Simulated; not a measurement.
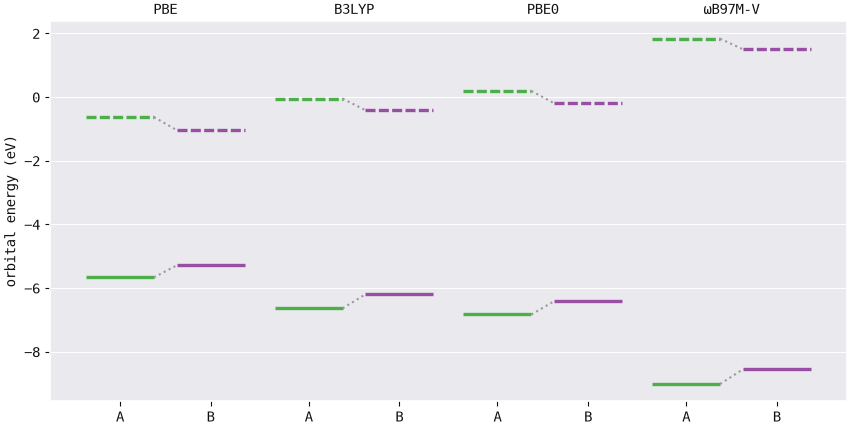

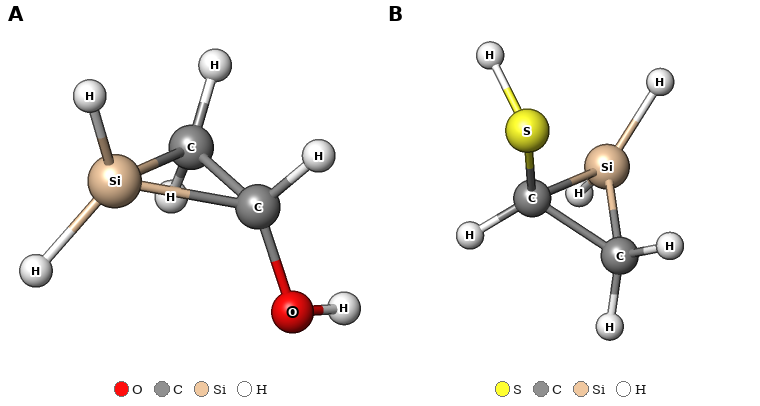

One change: A, C₂H₆OSi (SMILES O[C@H]1C[SiH2]1), becomes B, C₂H₆SSi (SMILES S[C@@H]1C[SiH2]1). OH on C is replaced by SH. HOMO (solid) and LUMO (dashed) computed in def2-TZVPP at PBE0-D4/def2-TZVP geometries, both minima by their frequencies, gas phase. Empty levels above zero depend strongly on the basis.

Q: What does the change do to HOMO and LUMO?

A: PBE: the HOMO rises by 0.37 eV, the LUMO falls by 0.41 eV, and the separation goes from 5.04 to 4.25 eV. B3LYP: the HOMO rises by 0.44 eV, the LUMO falls by 0.36 eV, and the separation goes from 6.59 to 5.78 eV. PBE0: the HOMO rises by 0.42 eV, the LUMO falls by 0.39 eV, and the separation goes from 7.02 to 6.22 eV. ωB97M-V: the HOMO rises by 0.46 eV, the LUMO falls by 0.33 eV, and the separation goes from 10.85 to 10.06 eV.

Q: Do the functionals agree on the effect?

A: They agree on the direction for both levels; the HOMO shift lies between 0.37 and 0.46 eV and the LUMO shift between −0.41 and −0.33 eV, while the separations themselves differ by up to 5.8 eV between functionals.
